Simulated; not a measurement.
# Honeycomb AlAs monolayer in a perpendicular field

Aim: how the honeycomb AlAs monolayer screens a field along its normal, and what the field does to its bands. A positive field points along +c.

Program: an electronic-structure code. Level of theory: plane-wave DFT, PBE-D3(BJ), built-in PAW. Results are calculated unless marked as measured.

### Step 1. Set-up

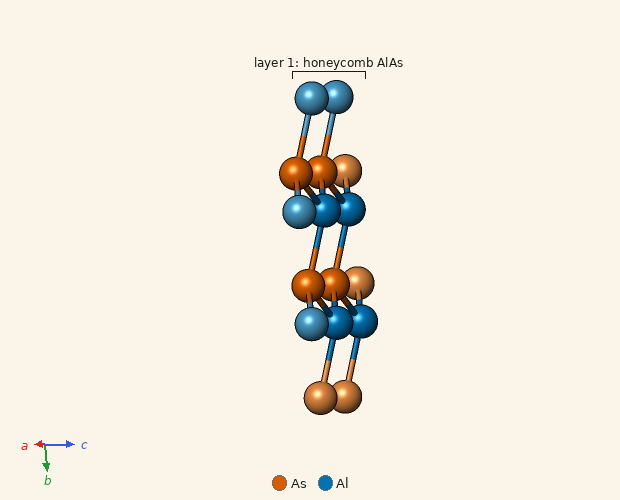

The cell as given, from the side, with the c axis across the page (arsenic orange, aluminium blue). 2×2×1 cells are drawn. Some periodic images of atoms are drawn too.

The cell holds 2 atoms: 1 As and 1 Al. Cell: a = 4.070 Å, b = 4.070 Å, c = 32.000 Å, α = 90.0°, β = 90.0°, γ = 120.0°. Vacuum lies along c.

Structure file:

```cif
data_structure
_symmetry_space_group_name_H-M 'P 1'
_symmetry_Int_Tables_number 1
_cell_length_a 4.0700
_cell_length_b 4.0700
_cell_length_c 32.0000
_cell_angle_alpha 90.000
_cell_angle_beta 90.000
_cell_angle_gamma 120.000
_cell_volume 459.06
loop_
_atom_site_label
_atom_site_type_symbol
_atom_site_fract_x
_atom_site_fract_y
_atom_site_fract_z
_atom_site_occupancy
As1 As 0.66667 0.33333 0.49219 1
Al2 Al 0.33333 0.66667 0.50781 1
```

### Step 2. Relaxing the slab

The starting cell is a guess, so the in-plane lattice and the atoms are relaxed first, with the slab cut off from its images along the normal.

Contents of input.yaml:

```yaml
crystal:
  lattice:
    - [4.07, 0.0, 0.0]
    - [-2.035, 3.5247233934, 0.0]
    - [0.0, 0.0, 31.9999999995]
  atoms:
    - { symbol: As, position: [0.6666666667, 0.3333333333, 0.4921875] }
    - { symbol: Al, position: [0.3333333333, 0.6666666667, 0.5078125] }
  periodic: [true, true, false]
kpoints:
  mp_grid: { grid: [12, 12, 1] }
hamiltonian:
  xc: pbe
  dispersion: d3bj
scf:
  occupations: { method: fermi_dirac, width: 0.05 }
  convergence: { dr2_threshold: 1.0e-09 }
relax:
  f_tol: 0.004
  max_steps: 90
  cell: {}
output:
  write_potential: true
  write_density: true
  volumetric_format: npy
```

Launch:

```
dft run input.yaml --threads 2 --pin off --max-ram 3072MiB --backend cpu --events-out ev --progress --plain --runs-dir out
```

Numbers of over 12 decimals in the logs are rounded to 6 here.

What it wrote:

```text
Warning: relax.cell: scf.convergence.dr2_threshold = 1e-9 eV is looser than the 1.81405895691e-10 eV advised for a relaxation that steers and ends on the stress (1e-10 eV for each atom of the cell: 2, times the square of relax.cell.stress_2d_tol = 0.05 N/m over 10.5 Å (the atoms' height at the walk's start and 5 Å past either face), 4.762e-2 GPa, over a crystal's default 0.05). What an SCF threshold leaves in a stress goes as its square root, and in the free energy as the threshold itself, and one threshold admits the most on a small cell: [figures from the program's tests cut] Set scf.convergence.dr2_threshold to 1.81405895691e-10 eV or tighter. [rest of the remark cut]
Engine: dft, x86_64-unknown-linux-gnu
Pseudopotentials: kind: paw
Pseudopotential: As, paw, valence charge 15, recommended cutoff 420 eV (normal), As.paw
Pseudopotential: Al, paw, valence charge 3, recommended cutoff 420 eV (normal), Al.paw
Functional definition: PBE
  parameter kappa = 0.804
  parameter beta = 0.066725
  exchange = pbe_x(kappa = kappa, mu = beta*pi^2/3)
  correlation = pbe_c(beta = beta)
Crystal: 2 atoms, lattice volume = 459.060 Å³
Basis set: ecut = 420 eV, 8963 PW (Γ), exchange–correlation on 60×60×432 points (8 copies of the dense FFT grid, shifted against one another)
Bands: 13, of which v1, the nominal top of the filled ones, is band 9 counted from 1 (8 counted from 0)
Symmetry: 6 space group operations
Space group: P3m1 (ITA 156), of the structure as read, at distance tolerance 7.7e-5 Å
k-points: 19 of 144 (time reversal used)
Non-local potential: As, projectors of the file, l = 0: 2, l = 1: 2, l = 2: 3, l = 3: 1
Non-local potential: Al, projectors of the file, l = 0: 2, l = 1: 2, l = 2: 1
PAW form: soft (Blöchl's): semilocal exchange-correlation on the pseudo side does not see the compensation charge
PAW one-centre angular grid: As, 590 points (default); XC on 64 Gauss nodes
PAW one-centre angular grid: Al, 110 points (default); XC on 64 Gauss nodes
Initial density: superposition of atomic densities (neutral atoms: chi_scale 0, normalization atom), corrected by the library's trained network
Initial wavefunctions: pseudopotential atomic-orbital guess
Functional: x = pbe(κ = 0.804, μ = 0.219515), c = pbe(β = 0.066725)
SCF iter   1: F=—  HF=-5393.858984 eV  |F-HF|=—  |Δ(HF+E_count)|=         —  Δρ=1.35e-3  dr2=1.42e-2  ethr=1.77e-3  ⟨swp⟩=9.4  Hψ=2074  notcnv=0
preconditioner: auto → none  [insulator: Δε(μ)=1.685 eV  Ē_g=8.467 eV  σ=0.050 eV  W_gap=1.00  n_scr=16 (ndim 8)  ℏωp=4.9 eV  f_vac=0.834  D(μ)=0.00/eV (n_scr^D=0)  ε∞_Penn≈1.3]
SCF iter   2: F=—  HF=-5393.860843 eV  |F-HF|=—  |Δ(HF+E_count)|=   1.86e-3  Δρ=6.17e-4  dr2=5.35e-3  ethr=7.91e-5  ⟨swp⟩=3.4  Hψ=609  notcnv=0
SCF iter   3: F=—  HF=-5393.861851 eV  |F-HF|=—  |Δ(HF+E_count)|=   1.01e-3  Δρ=3.95e-4  dr2=5.02e-3  ethr=2.97e-5  ⟨swp⟩=3.3  Hψ=465  notcnv=0
SCF iter   4: F=—  HF=-5393.861282 eV  |F-HF|=—  |Δ(HF+E_count)|=   5.68e-4  Δρ=1.38e-4  dr2=1.05e-4  ethr=2.79e-5  ⟨swp⟩=2.5  Hψ=380  notcnv=0
SCF iter   5: F=—  HF=-5393.861409 eV  |F-HF|=—  |Δ(HF+E_count)|=   1.27e-4  Δρ=4.46e-5  dr2=6.82e-6  ethr=5.86e-7  ⟨swp⟩=3.2  Hψ=444  notcnv=0
SCF iter   6: F=—  HF=-5393.861420 eV  |F-HF|=—  |Δ(HF+E_count)|=   1.14e-5  Δρ=5.32e-6  dr2=1.66e-7  ethr=3.79e-8  ⟨swp⟩=2.9  Hψ=463  notcnv=0
SCF iter   7: F=—  HF=-5393.861435 eV  |F-HF|=—  |Δ(HF+E_count)|=   1.49e-5  Δρ=1.84e-6  dr2=1.70e-8  ethr=9.21e-10  ⟨swp⟩=2.9  Hψ=483  notcnv=0
SCF iter   8: F=-5393.861435 eV  HF=-5393.861435 eV  |F-HF|=6.01e-10  |Δ(HF+E_count)|=   3.15e-8  Δρ=2.40e-7  dr2=4.76e-10  ethr=5.56e-12  ⟨swp⟩=10.2  Hψ=1836  notcnv=0
SCF 1 converged in 8 iterations: F = -5393.861435 eV  dr2 = 4.76e-10
  greatest PAW one-centre occupation: 0.999 electrons in one spin orbital (limit 2), on the As atom at site 0 (counted from 0), in its partial waves of l = 2
relax step   1: F+E_penalty+E_count = -5393.86143530 eV  Δ(F+E_penalty+E_count) = +0.000e0 eV  max|allowed force component| = 1.145e-1 eV/Å  Δτ_max = 0.0000 Å  P = -0.764 N/m  Ω = 459.060 Å³  fix = [c, alpha, beta]  reactions: c +0.000 N/m  (8 SCF iters, accepted)
Crystal: 2 atoms, lattice volume = 454.988 Å³
Basis set: ecut = 420 eV, 8903 PW (Γ), exchange–correlation on 60×60×432 points (8 copies of the dense FFT grid, shifted against one another)
Initial density: handed on by an earlier stage of this run
Initial wavefunctions: those handed on with the density
iter 1 solved again at ethr=2.81e-6 eV; its pass at ethr=3.10e-3 eV (dr2=5.07e-4 eV) is discarded
SCF iter   1: F=—  HF=-5393.867632 eV  |F-HF|=—  |Δ(HF+E_count)|=         —  Δρ=2.54e-4  dr2=4.99e-4  ethr=2.81e-6  ⟨swp⟩=3.0  Hψ=1951  notcnv=0
preconditioner: auto → none  [insulator: Δε(μ)=1.767 eV  Ē_g=8.618 eV  σ=0.050 eV  W_gap=1.00  n_scr=16 (ndim 8)  ℏωp=4.9 eV  f_vac=0.831  D(μ)=0.00/eV (n_scr^D=0)  ε∞_Penn≈1.3]
SCF iter   2: F=—  HF=-5393.867480 eV  |F-HF|=—  |Δ(HF+E_count)|=   1.52e-4  Δρ=9.09e-5  dr2=3.92e-5  ethr=2.77e-6  ⟨swp⟩=2.4  Hψ=334  notcnv=0
SCF iter   3: F=—  HF=-5393.867462 eV  |F-HF|=—  |Δ(HF+E_count)|=   1.80e-5  Δρ=4.56e-5  dr2=3.32e-5  ethr=2.18e-7  ⟨swp⟩=3.6  Hψ=500  notcnv=0
SCF iter   4: F=—  HF=-5393.867460 eV  |F-HF|=—  |Δ(HF+E_count)|=   1.85e-6  Δρ=2.47e-5  dr2=1.63e-5  ethr=1.84e-7  ⟨swp⟩=2.2  Hψ=308  notcnv=0
SCF iter   5: F=—  HF=-5393.867457 eV  |F-HF|=—  |Δ(HF+E_count)|=   2.52e-6  Δρ=9.92e-6  dr2=1.43e-6  ethr=9.04e-8  ⟨swp⟩=2.1  Hψ=288  notcnv=0
SCF iter   6: F=—  HF=-5393.867471 eV  |F-HF|=—  |Δ(HF+E_count)|=   1.36e-5  Δρ=2.25e-6  dr2=7.32e-8  ethr=7.95e-9  ⟨swp⟩=2.1  Hψ=313  notcnv=0
SCF iter   7: F=—  HF=-5393.867471 eV  |F-HF|=—  |Δ(HF+E_count)|=   2.54e-9  Δρ=3.80e-7  dr2=1.17e-9  ethr=4.07e-10  ⟨swp⟩=2.4  Hψ=329  notcnv=0
SCF iter   8: F=-5393.867471 eV  HF=-5393.867471 eV  |F-HF|=1.46e-11  |Δ(HF+E_count)|=  2.78e-10  Δρ=3.85e-8  dr2=5.42e-12  ethr=5.56e-12  ⟨swp⟩=11.5  Hψ=1608  notcnv=0
SCF 2 converged in 8 iterations: F = -5393.867471 eV  dr2 = 5.42e-12
relax step   2: F+E_penalty+E_count = -5393.86747097 eV  Δ(F+E_penalty+E_count) = -6.036e-3 eV  max|allowed force component| = 5.950e-2 eV/Å  Δτ_max = 0.0086 Å  P = -0.355 N/m  Ω = 454.988 Å³  energy of the carried Pulay correction = +7.282e-5 eV  fix = [c, alpha, beta]  reactions: c -0.000 N/m  (8 SCF iters, accepted)
Crystal: 2 atoms, lattice volume = 451.565 Å³
Basis set: ecut = 420 eV, 8867 PW (Γ), exchange–correlation on 60×60×432 points (8 copies of the dense FFT grid, shifted against one another)
iter 1 solved again at ethr=2.33e-6 eV; its pass at ethr=3.10e-3 eV (dr2=4.19e-4 eV) is discarded
SCF iter   1: F=—  HF=-5393.869395 eV  |F-HF|=—  |Δ(HF+E_count)|=         —  Δρ=2.36e-4  dr2=4.07e-4  ethr=2.33e-6  ⟨swp⟩=2.9  Hψ=1963  notcnv=0
preconditioner: auto → none  [insulator: Δε(μ)=1.818 eV  Ē_g=8.671 eV  σ=0.050 eV  W_gap=1.00  n_scr=16 (ndim 8)  ℏωp=4.9 eV  f_vac=0.832  D(μ)=0.00/eV (n_scr^D=0)  ε∞_Penn≈1.3]
SCF iter   2: F=—  HF=-5393.869277 eV  |F-HF|=—  |Δ(HF+E_count)|=   1.18e-4  Δρ=8.52e-5  dr2=2.61e-5  ethr=2.26e-6  ⟨swp⟩=2.3  Hψ=353  notcnv=0
SCF iter   3: F=—  HF=-5393.869255 eV  |F-HF|=—  |Δ(HF+E_count)|=   2.24e-5  Δρ=3.42e-5  dr2=6.81e-6  ethr=1.45e-7  ⟨swp⟩=3.2  Hψ=485  notcnv=0
SCF iter   4: F=—  HF=-5393.869259 eV  |F-HF|=—  |Δ(HF+E_count)|=   3.84e-6  Δρ=1.65e-5  dr2=1.04e-5  ethr=3.78e-8  ⟨swp⟩=2.5  Hψ=318  notcnv=0
SCF iter   5: F=—  HF=-5393.869257 eV  |F-HF|=—  |Δ(HF+E_count)|=   1.62e-6  Δρ=5.79e-6  dr2=2.59e-7  ethr=3.78e-8  ⟨swp⟩=2.2  Hψ=296  notcnv=0
SCF iter   6: F=—  HF=-5393.869270 eV  |F-HF|=—  |Δ(HF+E_count)|=   1.28e-5  Δρ=1.20e-6  dr2=4.93e-9  ethr=1.44e-9  ⟨swp⟩=2.9  Hψ=350  notcnv=0
SCF iter   7: F=-5393.869270 eV  HF=-5393.869270 eV  |F-HF|=1.82e-12  |Δ(HF+E_count)|=   6.30e-9  Δρ=2.09e-7  dr2=2.81e-10  ethr=5.56e-12  ⟨swp⟩=11.7  Hψ=1595  notcnv=0
SCF 3 converged in 7 iterations: F = -5393.869270 eV  dr2 = 2.81e-10
relax step   3: F+E_penalty+E_count = -5393.86926989 eV  Δ(F+E_penalty+E_count) = -1.799e-3 eV  max|allowed force component| = 6.769e-3 eV/Å  Δτ_max = 0.0098 Å  P = +0.031 N/m  Ω = 451.565 Å³  energy of the carried Pulay correction = +1.345e-4 eV  fix = [c, alpha, beta]  reactions: c +0.000 N/m  (7 SCF iters, accepted)
[...]
relax step   4: F+E_penalty+E_count = -5393.86929674 eV  Δ(F+E_penalty+E_count) = -2.686e-5 eV  max|allowed force component| = 4.226e-3 eV/Å  Δτ_max = 0.0017 Å  P = +0.011 N/m  Ω = 451.907 Å³  energy of the carried Pulay correction = +1.284e-4 eV  fix = [c, alpha, beta]  reactions: c +0.000 N/m  (6 SCF iters, accepted)
[...]
relax step   5: F+E_penalty+E_count = -5393.86930389 eV  Δ(F+E_penalty+E_count) = -7.143e-6 eV  max|allowed force component| = 1.490e-4 eV/Å  Δτ_max = 0.0022 Å  P = -0.000 N/m  Ω = 452.180 Å³  energy of the carried Pulay correction = +1.234e-4 eV  fix = [c, alpha, beta]  reactions: c -0.000 N/m  (6 SCF iters, accepted)
Basis set: ecut = 420 eV, 8867 PW (Γ), exchange–correlation on 54×54×432 points (8 copies of the dense FFT grid, shifted against one another)
Initial wavefunctions: pseudopotential atomic-orbital guess (no wavefunctions were taken with the density)
iter 1 solved again at ethr=4.97e-7 eV; its pass at ethr=3.10e-3 eV (dr2=8.95e-5 eV) is discarded
SCF iter   1: F=—  HF=-5393.869173 eV  |F-HF|=—  |Δ(HF+E_count)|=         —  Δρ=3.34e-6  dr2=1.17e-8  ethr=4.97e-7  ⟨swp⟩=5.7  Hψ=3108  notcnv=0
eigensolver tolerance schedule: the retry pair's looser diagonalisation over-reported the residual by 7646.33 of it (diagonalisation noise at an unbounded share of the residual, at the tolerance the schedule requests for it); recorded, not acted on — ethr = c·dr2/N_el stays at c = 1.0e-1
preconditioner: auto → none  [insulator: Δε(μ)=1.798 eV  Ē_g=8.665 eV  σ=0.050 eV  W_gap=1.00  n_scr=16 (ndim 8)  ℏωp=4.9 eV  f_vac=0.832  D(μ)=0.00/eV (n_scr^D=0)  ε∞_Penn≈1.3]
SCF iter   2: F=—  HF=-5393.869188 eV  |F-HF|=—  |Δ(HF+E_count)|=   1.56e-5  Δρ=1.80e-6  dr2=6.64e-9  ethr=6.50e-11  ⟨swp⟩=4.6  Hψ=688  notcnv=0
SCF iter   3: F=—  HF=-5393.869188 eV  |F-HF|=—  |Δ(HF+E_count)|=   1.94e-8  Δρ=9.07e-7  dr2=1.44e-8  ethr=3.69e-11  ⟨swp⟩=2.2  Hψ=337  notcnv=0
SCF iter   4: F=-5393.869188 eV  HF=-5393.869188 eV  |F-HF|=7.55e-10  |Δ(HF+E_count)|=  8.20e-10  Δρ=4.57e-7  dr2=7.30e-10  ethr=5.56e-12  ⟨swp⟩=14.3  Hψ=2042  notcnv=0
SCF 6 converged in 4 iterations: F = -5393.869188 eV  dr2 = 7.30e-10
relax step   6: F+E_penalty+E_count = -5393.86918828 eV  Δ(F+E_penalty+E_count) = +1.156e-4 eV  max|allowed force component| = 1.486e-4 eV/Å  Δτ_max = 0.0000 Å  P = -0.002 N/m  Ω = 452.180 Å³  fix = [c, alpha, beta]  reactions: c -0.000 N/m  stress off target by 1.74e-3 N/m on what of the cell is left free  SCF on the basis re-selected at this cell (its energy is not comparable with the rows above)  (4 SCF iters)
basis re-selected at this cell: Δ(F+E_penalty+E_count) = +1.156e-4 eV, ΔP = -0.001 N/m vs the last step (what re-selecting the basis moved, of the pressure what is left beyond the Pulay correction that the steps carried, after the strain that the cell walked since its last selection, with what the two solves' SCF thresholds leave and, on support functions, any second-order correction that the steps lacked; it is no measure of the basis error at this ecutwfc). The dense FFT grid was sized anew with the basis: this SCF ran on 27×27×216 points, the steps before it on 30×30×216, so part of this shift can come from that change (see relax.cell in the input reference). [rest of the remark cut]
SCF converged after 4 iterations
Free energy (F): -5393.869188 eV
Harris-Foulkes:  -5393.869188 eV  (|F-HF|=7.55e-10)
Internal energy: -5393.869188 eV  (E = F + TS)
E sigma→0 (E₀):  -5393.869188 eV
Fermi energy:    -4.265152 eV
--- Per-component energies (eV) ---
  E_band       = -468.782261
  E_kinetic    = 124.295482
  E_local      = -17360.789784  (includes V_loc(G=0)·N_el)
  E_nonlocal   = -659.825175
  E_hartree    = 8652.911033
  E_xc         = -117.522568
  E_vxc        = -106.214357  (∫ρ·V_xc dr)
  E_paw        = -2302.831554  (= ΣΔE_a)
  E_vpaw       = 227.928626  (= ΣTr[D̂ρ^β])
  E_aug_tail   = 0.000006  (compensation charges beyond the density's cutoff)
  E_ewald      = 6270.156320
  E_disp       = -0.262948  (pairwise vdW)
  E_smearing   = -0.000000  (= −TS)
  E_closure    = -0.000000  (closes the sum)
  Σ components = -5393.869188   (vs F -5393.869188, Δ=0.00e0)
--- Forces (eV/Å), atoms counted from 1 ---
  atom   1  As     0.00000000     0.00000000     0.00015518
  atom   2  Al     0.00000000    -0.00000000    -0.00014204
  max |Σ_I F_I| component: 1.31e-5 eV/Å
--- 2D stress c σ (N/m, compression-positive) ---
       -0.001740      -0.000000      -0.000000
       -0.000000      -0.001740       0.000000
       -0.000000       0.000000      -0.000000
  P = ½ c Tr σ = -0.0017 N/m
--- Band table (eV; the first three rows and the last of 19) ---
  k-point 0: bands = [... 5 lower, -16.0708, -7.2555, -5.7291, -5.7291, -3.3950, -1.4762, -0.4116, -0.4116]
  k-point 1: bands = [... 5 lower, -16.0149, -7.2317, -6.2612, -5.8294, -2.9502, -1.3566, -0.5081, -0.2007]
  k-point 2: bands = [... 5 lower, -15.8530, -7.5830, -6.7675, -6.0743, -2.4545, -1.3148, -0.2266, 0.0841]
  k-point 18: bands = [... 5 lower, -14.7770, -10.1082, -8.3976, -5.1935, -3.0328, -0.1759, 1.1849, 1.8150]
  the weakly bound empty levels are not read free of the cell's end (no_gap_told)
--- Relaxed structure (5 steps of the walk, 5 accepted, 1 SCFs on fresh bases) ---
  F+E_penalty+E_count = -5393.86918828 eV   max|allowed force component| = 1.486e-4 eV/Å   (the final SCF, on the basis selected at the relaxed cell)
  cell:  # Å, volume = 452.1798 Å³
    - [4.039385, -2.2659530103503642e-18, 0]
    - [-2.019693, 3.498210, 0]
    - [0, 0, 31.9999999995]
  atoms:
    - { symbol: As, position: [0.666667, 0.333333, 0.492884] }
    - { symbol: Al, position: [0.333333, 0.666667, 0.507116] }
```

Elapsed: 18 s, on 2 threads of Intel Xeon 6975P-C (Granite Rapids), shared host; peak memory 0.64 GiB.

The steps of the relaxation:

```csv
step,energy less that of the first step (eV),largest force component (eV/Å),volume (Å³)
1,0.0000,0.1145,459.06
2,-0.0060,0.0595,454.99
3,-0.0078,0.0068,451.56
4,-0.0079,0.0042,451.91
5,-0.0079,0.0001,452.18
6*,-0.0078,0.0001,452.18
```

Relaxation steps marked * repeat the geometry before them on a plane-wave basis chosen anew for their cell, so energy and pressure can jump there.

The run keeps the 6 symmetry operations that it works with, so distortions that break them were not tested.

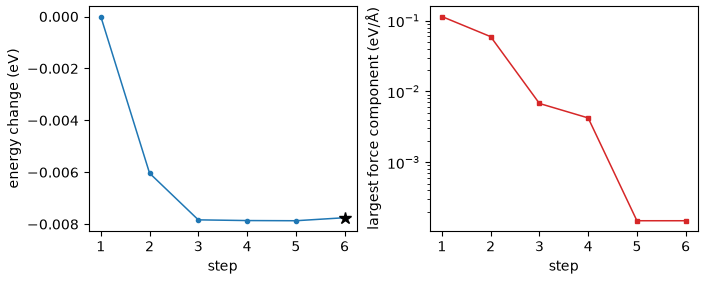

Energy and largest force along the relaxation. Stars mark steps on a basis chosen anew.

```csv
cell as run,before,after,change
a (Å),4.070,4.039,-0.8 %
b (Å),4.070,4.039,-0.8 %
```

The atoms that moved most (Å, along periodic axes as changes of fractional coordinates times the final cell, across vacuum about the mean position):

```csv
atom,dx,dy,dz,length
As1,0.000,0.000,0.022,0.022
Al2,0.000,0.000,-0.022,0.022
```

Final coordinates:

```xyz
2
Lattice="4.0394 0.0000 0.0000 -2.0197 3.4982 0.0000 0.0000 0.0000 32.0000" Properties=species:S:1:pos:R:3
As    2.0197    1.1661   15.7723
Al    0.0000    2.3321   16.2277
```

The lattice constant a goes from 4.070 to 4.039 Å.

(Continued in part 2 of 2.)

[Logs are printed without paths, hosts, clocks, repeated set-up lines and the standing remarks that a program may print on its own settings, such as how far it seeks lower states.]

[Hosts, paths, dates, database ids (printed as entryN), source tags and the programs' standing remarks are cut or masked in the printed files.]

[Maps of the electrostatic potential energy from the program leave out the sawtooth potential of an applied field or a dipole correction, so their vacuum need not be flat; planar profiles and work functions include it.]
